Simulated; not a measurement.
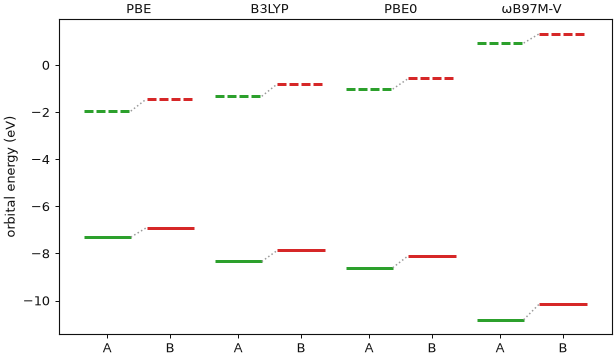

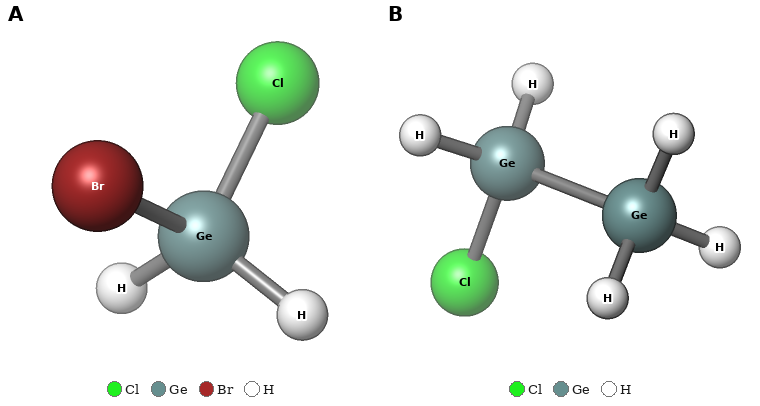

One change: A, GeH₂BrCl (SMILES [Cl][GeH2][Br]), becomes B, Ge₂H₅Cl (SMILES [Cl][GeH2][GeH3]). Br on Ge is replaced by GeH₃. HOMO (solid) and LUMO (dashed) computed in def2-TZVPP at PBE0-D4/def2-TZVP geometries, both minima by their frequencies, gas phase. Empty levels above zero depend strongly on the basis.

Question: What does the change do to HOMO and LUMO?

Answer: PBE: the HOMO rises by 0.40 eV, the LUMO rises by 0.52 eV, and the separation goes from 5.35 to 5.47 eV. B3LYP: the HOMO rises by 0.48 eV, the LUMO rises by 0.53 eV, and the separation goes from 7.01 to 7.07 eV. PBE0: the HOMO rises by 0.52 eV, the LUMO rises by 0.45 eV, and the separation goes from 7.58 to 7.52 eV. ωB97M-V: the HOMO rises by 0.67 eV, the LUMO rises by 0.40 eV, and the separation goes from 11.74 to 11.47 eV.

Question: Do the functionals agree on the effect?

Answer: They agree on the direction for both levels; the HOMO shift lies between 0.40 and 0.67 eV and the LUMO shift between 0.40 and 0.53 eV, while the separations themselves differ by up to 6.4 eV between functionals.
